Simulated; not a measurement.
A series of calculations on C2H3S

### Relaxation

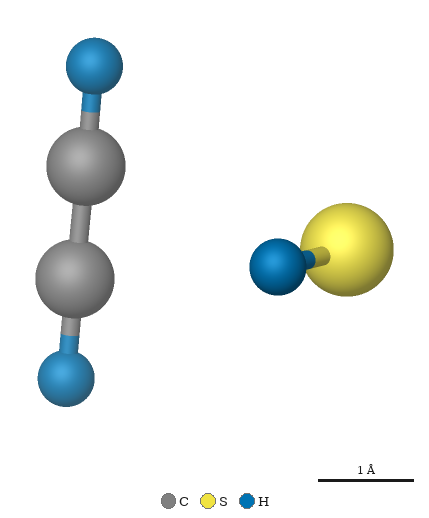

Starting structure of C$_{2}$H$_{3}$S (multiplicity 2). A ball-and-stick model, seen at a tilt.

The run was meant to prepare an end point of a later path (reaction) calculation, from a guessed geometry; whether the relaxed structure still is that end point isn't judged here.

Method: UKS PBE0-D4/cc-pVDZ.

The input:
```yaml
crystal:
  periodic: [false, false, false]
  atoms:
    - { symbol: C, position_ang: [-1.160616, 0.146931, 0.18699] }
    - { symbol: C, position_ang: [-0.440738, 0.989033, -0.306134] }
    - { symbol: S, position_ang: [1.468425, -1.36118, -0.501048] }
    - { symbol: H, position_ang: [-1.794249, -0.605717, 0.614841] }
    - { symbol: H, position_ang: [0.181664, 1.744483, -0.74539] }
    - { symbol: H, position_ang: [1.745613, -0.91355, 0.75074] }
magnetization:
  spin_polarized: true
  initial_magnetization: 1
basis:
  gaussian: { orbitals: cc-pVDZ }
hamiltonian:
  xc: pbe0
  dispersion: d4
relax:
  f_tol: 0.03
  max_steps: 50
```

Command:
```bash
dft run input.yaml --threads 2 --pin off --max-ram 3072MiB --backend cpu --events-out ev --progress --plain --runs-dir out
```

### Where does the relaxation end?

After 3 accepted moves (4 points after the start) the energy has fallen by 0.31 kJ/mol. The largest force component goes from 0.055 to 0.017 eV/Å. The line search rejected the trial step at point 2 of the run, counted from 0. The largest move after the best rigid fit is that of S3, 0.090 Å. Largest moves by element: S 0.090 Å, H 0.055 Å, C 0.036 Å. Cost: 5 s on 2 threads of Intel(R) Xeon(R) 6975P-C (Granite Rapids), with other jobs on the host, peak memory 0.15 GiB.

Final geometry:

```xyz
6

C    -1.1287    0.1330    0.1787
C    -0.4300    0.9927   -0.3160
S     1.3880   -1.3246   -0.4832
H    -1.7460   -0.6319    0.6099
H     0.1749    1.7624   -0.7559
H     1.7418   -0.9315    0.7666
```

The end point in the same view:

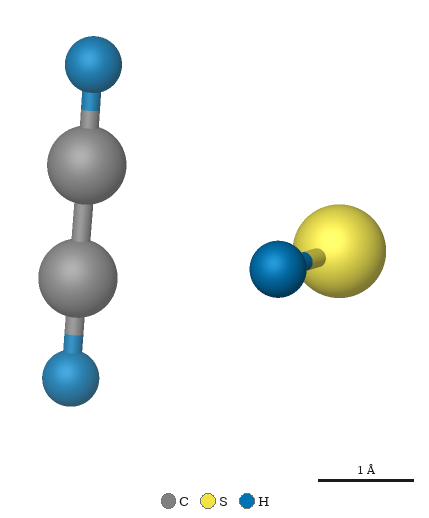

Limits of the set-up: the start holds two separate molecules, 3.0 Å apart at their closest, whose relative position is a soft coordinate.

### Relaxation

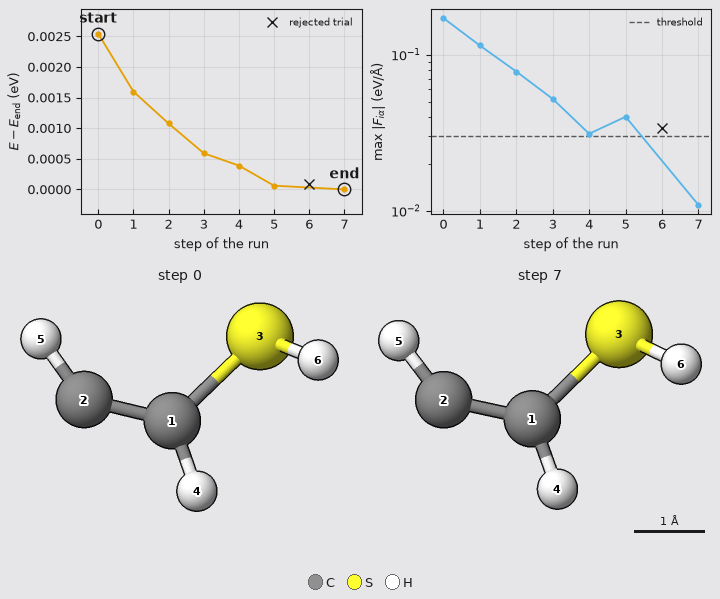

First and last geometry of a relaxation of C₂H₃S (multiplicity 2), with the history of the run. The picture is a ball-and-stick view, seen face on.

The run was meant to prepare an end point of a later path (reaction) calculation, from a guessed geometry; whether the relaxed structure still is that end point isn't judged here.

Level of theory: UKS PBE0-D4/cc-pVDZ. Settings: collinear spin; force threshold 0.03 eV/Å; at most 50 steps.

Question: What do the curves and the structures tell?

Answer: It converged. H6 moves most after the best rigid fit: 0.085 Å. Largest moves by element: H 0.085 Å, S 0.056 Å, C 0.030 Å. Near-neighbour distances that change, for instance: C1–S3 1.804 → 1.791 Å. Over 6 accepted moves (7 points after the start) the energy falls by 0.003 eV. Largest force component: 0.17 eV/Å at the start, 0.011 eV/Å at the end. The line search rejected the trial step at point 6 of the run, counted from 0.

### Path

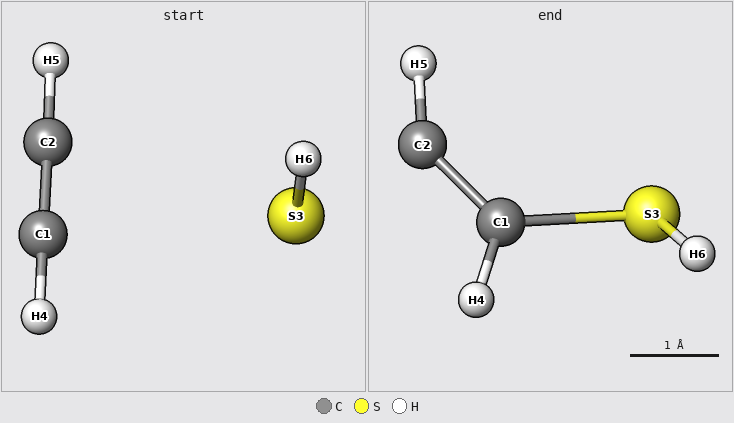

The two relaxed end points of a path for C₂H₃S (multiplicity 2), made up at the start of C$_{2}$H$_{2}$ and HS. Style: ball-and-stick. Shown at a tilt.

Level of theory: UKS PBE0-D4/cc-pVDZ.

Run with 7 movable images; climbing image; force threshold 0.05 eV/Å; iteration limit 60.

Start:
```xyz
6

C    -1.1287    0.1332    0.1784
C    -0.4298    0.9927   -0.3163
S     1.3880   -1.3249   -0.4826
H    -1.7462   -0.6316    0.6095
H     0.1754    1.7623   -0.7562
H     1.7414   -0.9317    0.7672
```

End:
```xyz
6

C    -0.4033   -0.0489    0.0748
C    -0.6562    1.1562   -0.3803
S     1.1246   -0.9092   -0.2915
H    -1.1476   -0.6175    0.6438
H    -0.1653    1.9343   -0.9623
H     1.2480   -1.5149    0.9156
```

Q: What barrier does the band find between them, and by what path?

A: The energy climbs by 0.04 eV to image 3 and then falls by 0.79 eV, so the end point sits at −0.74 eV. Forming: C1–S3 (2.98 → 2.45 at the top → 1.79 Å). The band is converged. At the top, the vibrational analysis gives one imaginary mode (274i cm⁻¹), as a transition state must have.

Energies of the converged images:

```
image  path (Å)  E (eV)
    0      0.00   0.000
    1      0.23   0.001
    2      0.45   0.011
    3      0.68   0.043
    4      0.96  -0.309
    5      1.24  -0.706
    6      1.52  -0.725
    7      1.80  -0.738
    8      2.08  -0.744
```

The geometry at the top of the path:

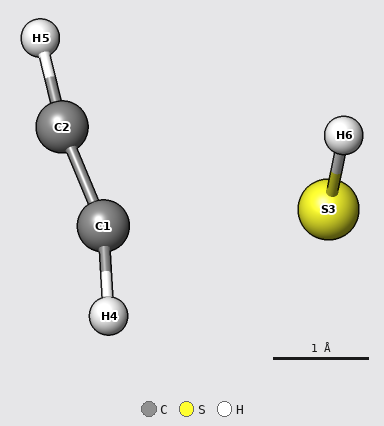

Limits of the set-up: the start holds two separate molecules, 3.0 Å apart at their closest, whose relative position is a soft coordinate.

Cost: 64 s on 2 threads of Intel(R) Xeon(R) 6975P-C (Granite Rapids), with other jobs on the host, peak memory 0.15 GiB.
